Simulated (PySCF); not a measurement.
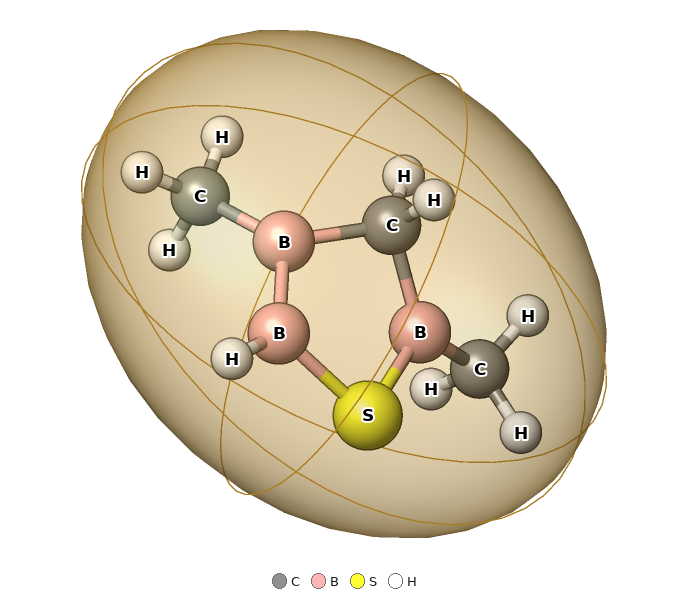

The ellipsoid shows the static dipole polarisability: its half-axes are proportional to the principal values. The computed structure is the end point of a GFN2-xTB optimisation. No frequency run is at hand to confirm it as a minimum. Level of theory: PBE0/def2-SVPD (PySCF 2.14.0).

Give the principal values, the mean and the anisotropy.

Principal values 74.4, 98.8, 111.1 bohr³; mean 94.8 bohr³ (14.04 Å³); anisotropy 32.4 bohr³, so the longest axis is 1.49 times the shortest.

The geometry is semi-empirical. Around B such bond lengths and angles can be off by a tenth of an ångström or more and by several degrees, and values that hang on the shape move with them.

Cost: the TDDFT PBE0/def2-SVPD run behind this (16 atoms in its input) took 63 s of wall time on one thread of Arm Neoverse N1, with a peak memory of 0.88 GiB. The host was shared with other jobs, which can slow a run.
